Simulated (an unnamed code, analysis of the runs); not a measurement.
# From contact to tunnelling in a linear Hf chain, part 3 of 5

Wanted: the passage from contact to tunnelling in a linear Hf chain.

unnamed code; DFT PBE, plane waves, PAW; relaxation of a chain's period (the session's first sound run).

So far, conductance of the junction (G₀): step 4 (transmission between the leads, stretch of the bond -0.2 Å) 4.10.

## Step 5: The open system, stretch of the bond 0.3 Å

Level of this step: DFT PBE, plane waves, PAW; transmission of a junction in a chain (unnamed code).

The bond is now opened by 0.3 Å, the other bonds kept.

The cell differs from the one that the last finished run ended in (c 31.003 → 31.503 Å).

Contents of input.yaml:

```yaml
crystal:
  lattice:
    - [7.5, 0.0, 0.0]
    - [0.0, 7.5, 0.0]
    - [0.0, 0.0, 31.5029102285]
  atoms:
    - { symbol: Hf, position: [0.5, 0.5, 0.0], spin: 0.17 }
    - { symbol: Hf, position: [0.5, 0.5, 0.082539756], spin: 0.17 }
    - { symbol: Hf, position: [0.5, 0.5, 0.165079512], spin: 0.17 }
    - { symbol: Hf, position: [0.5, 0.5, 0.247619268], spin: 0.17 }
    - { symbol: Hf, position: [0.5, 0.5, 0.330159023], spin: 0.17 }
    - { symbol: Hf, position: [0.5, 0.5, 0.412698779], spin: 0.17 }
    - { symbol: Hf, position: [0.5, 0.5, 0.504761465], spin: 0.17 }
    - { symbol: Hf, position: [0.5, 0.5, 0.587301221], spin: 0.17 }
    - { symbol: Hf, position: [0.5, 0.5, 0.669840977], spin: 0.17 }
    - { symbol: Hf, position: [0.5, 0.5, 0.752380732], spin: 0.17 }
    - { symbol: Hf, position: [0.5, 0.5, 0.834920488], spin: 0.17 }
    - { symbol: Hf, position: [0.5, 0.5, 0.917460244], spin: 0.17 }
magnetization:
  spin_polarized: true
kpoints:
  mp_grid: { grid: [1, 1, 4] }
scf:
  occupations: { method: fermi_dirac, width: 0.05 }
hamiltonian:
  xc: pbe
output:
  transmission:
    e_range: [-2, 2]
    de: 0.035
    kmesh: [1, 1]
    reduced_basis: true
    leads: [[11, 0]]
  dos: { projected: true, e_range: [-4, 3] }
  write_potential: true
  write_density: true
  volumetric_format: npy
```

On the command line:

```bash
$ dft run input.yaml --threads 4 --pin off --max-ram 8192MiB --backend cpu --events-out ev --progress --plain --runs-dir out
```

Numbers of over 12 decimals in the logs are rounded to 6 here.

Log:

```text
[...]
Crystal: 12 atoms, lattice volume = 1772.039 Å³
Basis set: ecut = 420 eV, 34633 PW (Γ)
Bands: 189, of which v1, the nominal top of the filled ones, is band 156 counted from 1 (155 counted from 0)
Symmetry: 16 space group operations
[...]
k-points: 3 of 4
[...]
Starting moments: Σ|m| = 2.04 μB on 12 of 12 sites
[...]
SCF iter   1: F=—  HF=-188604.673068 eV  |F-HF|=—  |Δ(HF+E_count)|=         —  Δρ=1.51e-2 (↑1.47e-2 ↓1.51e-2)  dr2=2.73e1  dr2_m=2.53e-2  M=0.564 μB ∫|m|=0.567 μB  β_m=0.30  ethr=3.10e-3  ⟨swp⟩=7.3  Hψ=3876  notcnv=0
[...]
SCF iter  28: F=-188606.014694 eV  HF=-188606.014694 eV  |F-HF|=2.33e-10  |Δ(HF+E_count)|=   2.85e-9  Δρ=1.35e-7 (↑1.35e-7 ↓1.28e-7)  dr2=4.06e-10  dr2_m=2.66e-10  M=1.961 μB ∫|m|=1.995 μB  ethr=1.00e-12  ⟨swp⟩=3.2  Hψ=2892  notcnv=0
SCF 1 converged in 28 iterations: F = -188606.014694 eV  dr2 = 4.06e-10
[...]
transmission: 80 of 480 steps passed
transmission: 120 of 480 steps passed
[...]
transmission: 480 of 480 steps passed
[...]
SCF converged after 28 iterations
Magnetization: 1.9609 μB (156.9805 up, 155.0195 down)
Absolute magnetization: 2.0050 μB (∫|ρ↑−ρ↓|, with the PAW one-centre terms)
[...]
Per-site moments (μB) at R_I (Å): [(0.058130, 1.072600), (0.076175, 1.072600), (0.056348, 1.072600), (0.072681, 1.072600), (0.043905, 1.072600), (0.059606, 1.072600), (0.059606, 1.072600), (0.043905, 1.072600), (0.072681, 1.072600), (0.056348, 1.072600), (0.076175, 1.072600), (0.058130, 1.072600)]
Free energy (F): -188606.014694 eV
[...]
Internal energy: -188605.749351 eV  (E = F + TS)
E sigma→0 (E₀):  -188605.882023 eV
Entropy (-TS):   -0.265343 eV (-22.112 meV/atom)
Fermi energy:    0.326330 eV
[...]
--- Band table (eV; the first three rows and the last of 6) ---
  k-point 0 ↑: bands = [... 152 lower, -0.0893, -0.0331, 0.2788, 0.3761, 0.4030, 0.4131, 0.4131, 0.4530, ... 29 higher]
  k-point 1 ↑: bands = [... 152 lower, -0.1092, 0.1777, 0.2616, 0.2711, 0.2711, 0.2847, 0.3425, 0.4498, ... 29 higher]
  k-point 2 ↑: bands = [... 152 lower, 0.0411, 0.0411, 0.1161, 0.1161, 0.2957, 0.3189, 0.4859, 0.5024, ... 29 higher]
  k-point 2 ↓: bands = [... 152 lower, 0.1054, 0.1054, 0.2105, 0.2105, 0.4693, 0.4710, 0.5483, 0.5567, ... 29 higher]
--- Transmission ---
  basis      : 497 plane waves across, 40 finite elements along
  points     : 1, standing for a mesh of 1 x 1
[...]
filled         : 12.0 meV under the level at which it is neutral
    channels       : 5.000000e0 up, 4.000000e0 down
[...]
junction   : crystal 0 to crystal 0, -0.60 to 28.30 Å
    transmission   : 4.105705e0 up, 3.629499e0 down
[...]
conductance    : 5.3293e14 S/m² at 300 K (5.3285e14 on every other energy)
[...]
resistance     : 2.2235e-4 Ω µm² beyond half of each lead's own
```

The job ended after 4.2 min (4 threads of Arm Neoverse V2, shared host; peak memory 5.7 GiB; 16 min of CPU time).

Numbers from this step:

```yaml
energy_at_zero_smearing: -188605.8820 eV
total_moment: 1.961 μB
absolute_moment: 2.005 μB
transmission_at_the_energy_nearest_the_fermi_level_spin_up: 4.106
transmission_at_the_energy_nearest_the_fermi_level_spin_down: 3.629
step_of_the_lead_s_hamiltonian: 29.9 meV
conductance_of_the_lead_as_this_run_defines_it: 4.432 G₀
conductance_of_the_junction: 3.869 G₀
```

Table of transmission by energy, zero at the Fermi level:

```tsv
energy (eV)	spin up	spin down
-2.0000	1.000	1.000
-1.7550	0.996	0.999
-1.5100	0.987	0.997
-1.2650	1.79	1.72
-0.9850	2.90	2.26
-0.7400	3.26	3.32
-0.4950	3.59	3.39
-0.2500	3.64	3.43
-0.0400	4.49	3.60
-0.0050	4.11	3.63
0.2400	5.24	5.66
0.4850	5.44	5.50
0.5900	5.51	5.39
0.7650	5.34	5.25
1.0100	4.96	5.27
1.2550	2.99	3.08
1.5000	2.50	2.79
1.7450	2.07	2.18
```

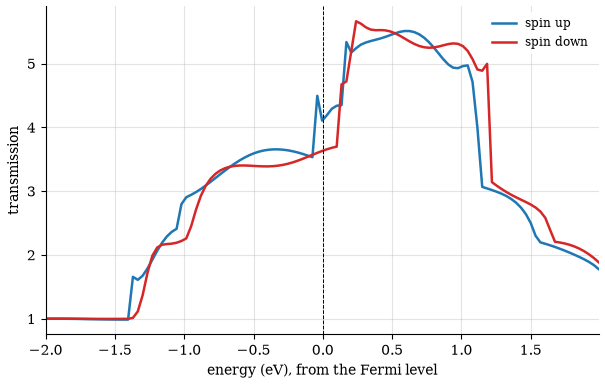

Transmission, plotted against energy.

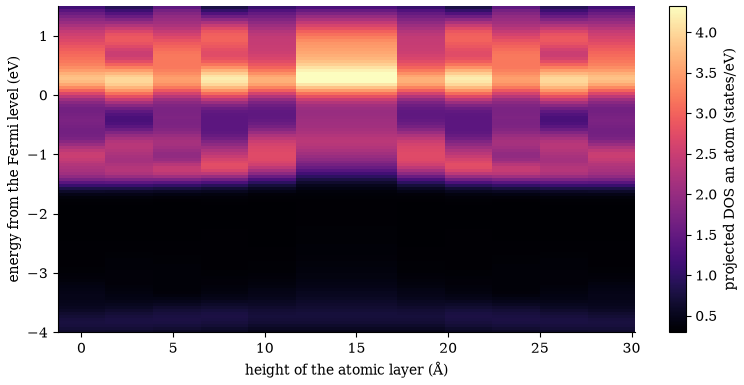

Projected DOS an atom over height of the atomic layer and energy from the Fermi level. Layers: Hf Hf Hf Hf Hf Hf Hf Hf Hf Hf Hf Hf (hydrogen named only where alone); broadened by a Gaussian of 0.15 eV, since few k-points sample the long cell.

The conductance is 3.87 G₀, with 5 spin-up and 4 spin-down channels open in the lead. The conductance is 0.94 times that of the last run that gave one. The lead's Hamiltonian steps by 29.9 meV, which the program calls too much for a lead. The largest term of the program's error estimate is 8 %.

## Step 6: Conductance and thermopower from T(E)

This step: Landauer integrals over the computed T(E), interpolated linearly between its energies (analysis of the runs above).

Conductance and thermopower are moments of T(E) over the thermal window; sliding the window along E stands for a gate that leaves T(E) rigid.

This step gave:

| Item | Value |
| --- | --- |
| conductance at 300 K, interpolated from T(E) | 3.910 G₀ |
| thermopower at 300 K | -3.602 μV/K |
| Lorenz number over L0 | 1.000 |
| spin polarisation of the transmission | 6.254 % |

T(E) held rigid; rough near sharp steps of T(E). Conductance at 300 K against shift of the leads' level:

```tsv
shift of the leads' level (eV)	conductance at 300 K (G₀)
-1.6	0.993
-1.4	1.14
-1.2	2.03
-1.0	2.54
-0.8	3.18
-0.6	3.44
-0.4	3.52
-0.2	3.54
0.0	3.91
0.2	5.11
0.4	5.46
0.6	5.44
0.8	5.25
1.0	5.08
1.2	3.59
1.4	2.84
1.6	2.38
```

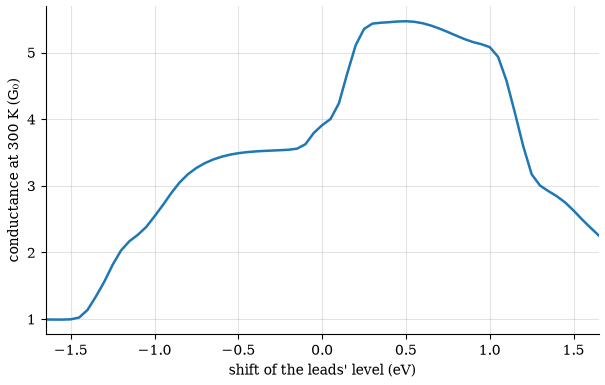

Conductance at 300 K, plotted against shift of the leads' level.

T(E) held rigid; rough near sharp steps of T(E). Table of thermopower at 300 K by shift of the leads' level:

```tsv
shift of the leads' level (eV)	thermopower at 300 K (μV/K)
-1.50	-2.27
-1.25	-19.1
-1.00	-9.46
-0.75	-3.68
-0.50	-0.789
-0.25	-0.269
0.00	-3.60
0.25	-4.40
0.50	0.0574
0.75	1.46
1.00	2.64
1.25	13.2
1.50	7.12
```

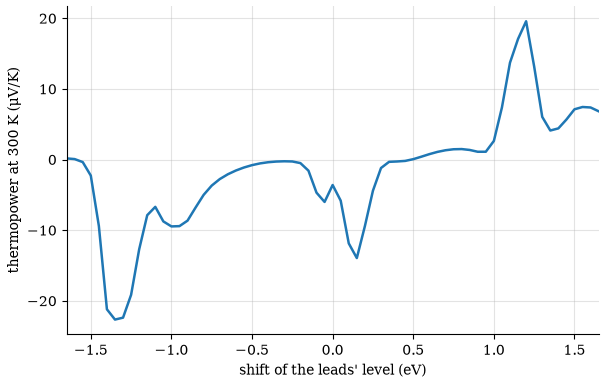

Thermopower at 300 K against shift of the leads' level.

The two levels move by half the bias each and T(E) is held rigid. Current from the zero-bias T(E) against bias:

```tsv
bias (V)	current from the zero-bias T(E) (μA)
0.000	0
0.100	30.3
0.200	60.5
0.300	91.6
0.400	124
0.500	158
0.600	193
0.700	228
0.800	263
0.900	297
1.000	332
1.100	367
1.200	401
1.300	435
1.400	469
1.500	503
1.600	536
1.700	568
1.800	600
1.900	630
2.000	660
```

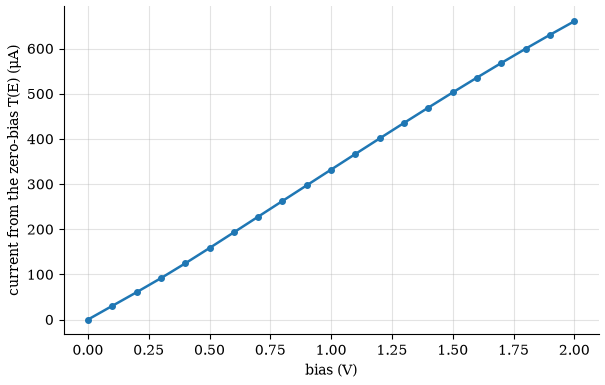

Current from the zero-bias T(E) against bias.

By hand, Mott's formula: S = −(π²k²T/3e) d ln T/dE, and π²k²T/3e = 7.33 μV/K × eV at 300 K. The computed T is 7.10 at -0.075 eV and 7.97 at +0.065 eV (both spins added), so d ln T/dE ≈ 0.825 per eV and S ≈ -6.05 μV/K, against -3.60 from the integrals.

The thermopower is -3.60 μV/K. The Lorenz ratio is 1.00, where the Wiedemann-Franz law gives 1. Moving the level by up to 0.1 eV either way gives -12 to -3.6 μV/K.

## Step 7: Transmission, stretch of the bond 0.7 Å

This step: DFT PBE, plane waves, PAW; transmission of a junction in a chain (unnamed code).

The bond is now opened by 0.7 Å, the other bonds kept.

The cell differs from the one that the last finished run ended in (c 31.503 → 31.903 Å).

input.yaml, the sections that differ from step 5:

```yaml
crystal:
  lattice:
    - [7.5, 0.0, 0.0]
    - [0.0, 7.5, 0.0]
    - [0.0, 0.0, 31.9029102285]
  atoms:
    - { symbol: Hf, position: [0.5, 0.5, 0.0], spin: 0.17 }
    - { symbol: Hf, position: [0.5, 0.5, 0.081504869], spin: 0.17 }
    - { symbol: Hf, position: [0.5, 0.5, 0.163009738], spin: 0.17 }
    - { symbol: Hf, position: [0.5, 0.5, 0.244514607], spin: 0.17 }
    - { symbol: Hf, position: [0.5, 0.5, 0.326019476], spin: 0.17 }
    - { symbol: Hf, position: [0.5, 0.5, 0.407524345], spin: 0.17 }
    - { symbol: Hf, position: [0.5, 0.5, 0.510970786], spin: 0.17 }
    - { symbol: Hf, position: [0.5, 0.5, 0.592475655], spin: 0.17 }
    - { symbol: Hf, position: [0.5, 0.5, 0.673980524], spin: 0.17 }
    - { symbol: Hf, position: [0.5, 0.5, 0.755485393], spin: 0.17 }
    - { symbol: Hf, position: [0.5, 0.5, 0.836990262], spin: 0.17 }
    - { symbol: Hf, position: [0.5, 0.5, 0.918495131], spin: 0.17 }
# magnetization, kpoints, scf, hamiltonian, output: as in step 5
```

Log:

```text
[...]
Crystal: 12 atoms, lattice volume = 1794.539 Å³
Basis set: ecut = 420 eV, 35171 PW (Γ)
Bands: 189, of which v1, the nominal top of the filled ones, is band 156 counted from 1 (155 counted from 0)
Symmetry: 16 space group operations
[...]
k-points: 3 of 4
[...]
Starting moments: Σ|m| = 2.04 μB on 12 of 12 sites
[...]
filled         : 37.7 meV under the level at which it is neutral
    channels       : 4.000000e0 up, 4.000000e0 down
[...]
junction   : crystal 0 to crystal 0, -0.60 to 28.70 Å
    transmission   : 1.803140e0 up, 1.976461e0 down
[...]
conductance    : 2.7854e14 S/m² at 300 K (2.7995e14 on every other energy)
[...]
resistance     : 1.8661e-3 Ω µm² beyond half of each lead's own
[key lines of the parts left out:]
SCF converged after 27 iterations
Magnetization: 3.7695 μB (157.8848 up, 154.1152 down)
Free energy (F): -188605.689605 eV
Fermi energy:    0.270449 eV
```

Wall time 4.2 min (4 threads); peak memory 5.8 GiB.

Transmission against energy, zero at the Fermi level:

```tsv
energy (eV)	spin up	spin down
-2.000	0.965	0.940
-1.790	0.802	0.999
-1.615	0.724	0.933
-1.405	0.778	0.896
-1.195	1.28	1.05
-1.055	2.00	1.19
-0.985	1.62	1.13
-0.810	1.88	1.26
-0.600	2.75	1.86
-0.425	3.25	1.71
-0.390	3.23	1.68
-0.215	2.53	1.69
-0.005	1.80	1.98
0.065	2.71	2.22
0.205	2.44	3.14
0.415	3.59	4.27
0.520	3.91	4.53
0.590	4.04	4.12
0.800	2.75	2.93
1.010	2.90	3.92
1.045	3.18	4.15
1.185	1.53	2.00
1.395	1.40	1.58
1.605	1.15	1.54
1.815	1.13	1.37
```

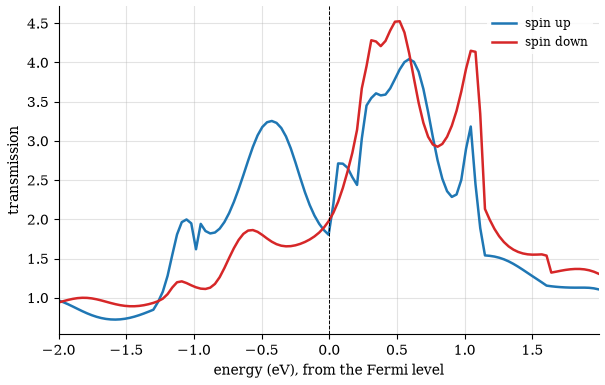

Transmission, plotted against energy.

The conductance is 2.02 G₀, with 4 spin-up and 4 spin-down channels open in the lead. The conductance is 0.52 times that of the last run that gave one. The lead's Hamiltonian steps by 128.4 meV, which the program calls too much for a lead. The largest term of the program's error estimate is 61 %.

## Step 8: Transmission, stretch of the bond 1.2 Å

The bond is now opened by 1.2 Å, the other bonds kept.

The cell differs from the one that the last finished run ended in (c 31.903 → 32.403 Å).

input.yaml, the sections that differ from step 7:

```yaml
crystal:
  lattice:
    - [7.5, 0.0, 0.0]
    - [0.0, 7.5, 0.0]
    - [0.0, 0.0, 32.4029102285]
  atoms:
    - { symbol: Hf, position: [0.5, 0.5, 0.0], spin: 0.17 }
    - { symbol: Hf, position: [0.5, 0.5, 0.080247191], spin: 0.17 }
    - { symbol: Hf, position: [0.5, 0.5, 0.160494382], spin: 0.17 }
    - { symbol: Hf, position: [0.5, 0.5, 0.240741572], spin: 0.17 }
    - { symbol: Hf, position: [0.5, 0.5, 0.320988763], spin: 0.17 }
    - { symbol: Hf, position: [0.5, 0.5, 0.401235954], spin: 0.17 }
    - { symbol: Hf, position: [0.5, 0.5, 0.518516855], spin: 0.17 }
    - { symbol: Hf, position: [0.5, 0.5, 0.598764046], spin: 0.17 }
    - { symbol: Hf, position: [0.5, 0.5, 0.679011237], spin: 0.17 }
    - { symbol: Hf, position: [0.5, 0.5, 0.759258428], spin: 0.17 }
    - { symbol: Hf, position: [0.5, 0.5, 0.839505618], spin: 0.17 }
    - { symbol: Hf, position: [0.5, 0.5, 0.919752809], spin: 0.17 }
# magnetization, kpoints, scf, hamiltonian, output: as in step 7
```

Log:

```text
[...]
Crystal: 12 atoms, lattice volume = 1822.664 Å³
Basis set: ecut = 420 eV, 35637 PW (Γ)
Bands: 189, of which v1, the nominal top of the filled ones, is band 156 counted from 1 (155 counted from 0)
Symmetry: 16 space group operations
[...]
k-points: 3 of 4
[...]
Starting moments: Σ|m| = 2.04 μB on 12 of 12 sites
[...]
filled         : 45.9 meV under the level at which it is neutral
    channels       : 4.000000e0 up, 4.000000e0 down
[...]
junction   : crystal 0 to crystal 0, -0.60 to 29.20 Å
    transmission   : 1.106179e0 up, 1.130038e0 down
[...]
conductance    : 1.5851e14 S/m² at 300 K (1.5884e14 on every other energy)
[...]
resistance     : 4.5676e-3 Ω µm² beyond half of each lead's own
[key lines of the parts left out:]
SCF converged after 23 iterations
Magnetization: 4.4382 μB (158.2191 up, 153.7809 down)
Free energy (F): -188605.350421 eV
Fermi energy:    0.204883 eV
```

The job ended after 4.4 min (4 threads; peak memory 5.9 GiB).

The conductance is 1.15 G₀, with 4 spin-up and 4 spin-down channels open in the lead. The conductance is 0.57 times that of the last run that gave one. The lead's Hamiltonian steps by 163.2 meV, which the program calls too much for a lead. The largest term of the program's error estimate is 37 %.

## Step 9: The open system, stretch of the bond 1.8 Å

The bond is now opened by 1.8 Å, the other bonds kept.

The cell differs from the one that the last finished run ended in (c 32.403 → 33.003 Å).

Contents of input.yaml:

```yaml
crystal:
  lattice:
    - [7.5, 0.0, 0.0]
    - [0.0, 7.5, 0.0]
    - [0.0, 0.0, 33.0029102285]
  atoms:
    - { symbol: Hf, position: [0.5, 0.5, 0.0], spin: 0.17 }
    - { symbol: Hf, position: [0.5, 0.5, 0.07878828], spin: 0.17 }
    - { symbol: Hf, position: [0.5, 0.5, 0.157576559], spin: 0.17 }
    - { symbol: Hf, position: [0.5, 0.5, 0.236364839], spin: 0.17 }
    - { symbol: Hf, position: [0.5, 0.5, 0.315153118], spin: 0.17 }
    - { symbol: Hf, position: [0.5, 0.5, 0.393941398], spin: 0.17 }
    - { symbol: Hf, position: [0.5, 0.5, 0.527270322], spin: 0.17 }
    - { symbol: Hf, position: [0.5, 0.5, 0.606058602], spin: 0.17 }
    - { symbol: Hf, position: [0.5, 0.5, 0.684846882], spin: 0.17 }
    - { symbol: Hf, position: [0.5, 0.5, 0.763635161], spin: 0.17 }
    - { symbol: Hf, position: [0.5, 0.5, 0.842423441], spin: 0.17 }
    - { symbol: Hf, position: [0.5, 0.5, 0.92121172], spin: 0.17 }
magnetization:
  spin_polarized: true
kpoints:
  mp_grid: { grid: [1, 1, 4] }
scf:
  occupations: { method: fermi_dirac, width: 0.05 }
hamiltonian:
  xc: pbe
output:
  transmission:
    e_range: [-2, 2]
    de: 0.035
    kmesh: [1, 1]
    reduced_basis: true
    leads: [[11, 0]]
  dos: { projected: true, e_range: [-4, 3] }
  write_potential: true
  write_density: true
  volumetric_format: npy
  elf: true
```

Log:

```text
[...]
Crystal: 12 atoms, lattice volume = 1856.414 Å³
Basis set: ecut = 420 eV, 36351 PW (Γ)
Bands: 189, of which v1, the nominal top of the filled ones, is band 156 counted from 1 (155 counted from 0)
Symmetry: 16 space group operations
[...]
k-points: 3 of 4
[...]
Starting moments: Σ|m| = 2.04 μB on 12 of 12 sites
[...]
filled         : 46.4 meV under the level at which it is neutral
    channels       : 4.000000e0 up, 4.000000e0 down
[...]
junction   : crystal 0 to crystal 0, -0.60 to 29.80 Å
    transmission   : 7.446053e-1 up, 7.148192e-1 down
[...]
conductance    : 1.0208e14 S/m² at 300 K (1.0209e14 on every other energy)
[...]
resistance     : 8.0612e-3 Ω µm² beyond half of each lead's own
[key lines of the parts left out:]
SCF converged after 21 iterations
Magnetization: 4.8339 μB (158.4169 up, 153.5831 down)
Free energy (F): -188605.063038 eV
Fermi energy:    0.132964 eV
```

It took 4.1 min on 4 threads; peak memory 6 GiB.

Transmission against energy, zero at the Fermi level:

```tsv
energy (eV)	spin up	spin down
-2.000	0.272	0.269
-1.790	0.166	0.470
-1.615	0.151	0.826
-1.405	0.203	0.995
-1.195	0.382	0.931
-0.985	0.731	0.580
-0.810	0.798	0.375
-0.600	0.981	0.329
-0.495	1.05	0.354
-0.390	0.938	0.391
-0.215	0.747	0.511
-0.005	0.745	0.715
0.100	0.998	0.812
0.205	0.850	0.901
0.275	1.35	0.972
0.415	0.966	1.34
0.520	0.987	1.69
0.590	1.02	1.50
0.695	1.08	1.28
0.800	1.02	1.17
1.010	0.920	1.30
1.080	0.974	1.80
1.185	0.857	1.10
1.395	0.796	1.02
1.605	0.739	0.371
1.815	0.929	0.766
```

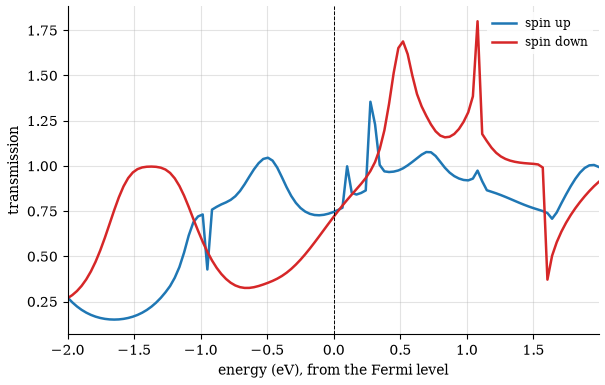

Transmission, plotted against energy.

The conductance is 0.741 G₀, with 4 spin-up and 4 spin-down channels open in the lead. The conductance is 0.64 times that of the last run that gave one. The lead's Hamiltonian steps by 177.9 meV, which the program calls too much for a lead. The largest term of the program's error estimate is 38 %.

[end of part 3 of 5]

[Logs are printed without paths, hosts, clocks, repeated set-up lines and the standing remarks that a program may print on its own settings, such as how far it seeks lower states.]

[Hosts, paths, dates, database ids (printed as entryN), source tags and the programs' standing remarks are cut or masked in the printed files.]
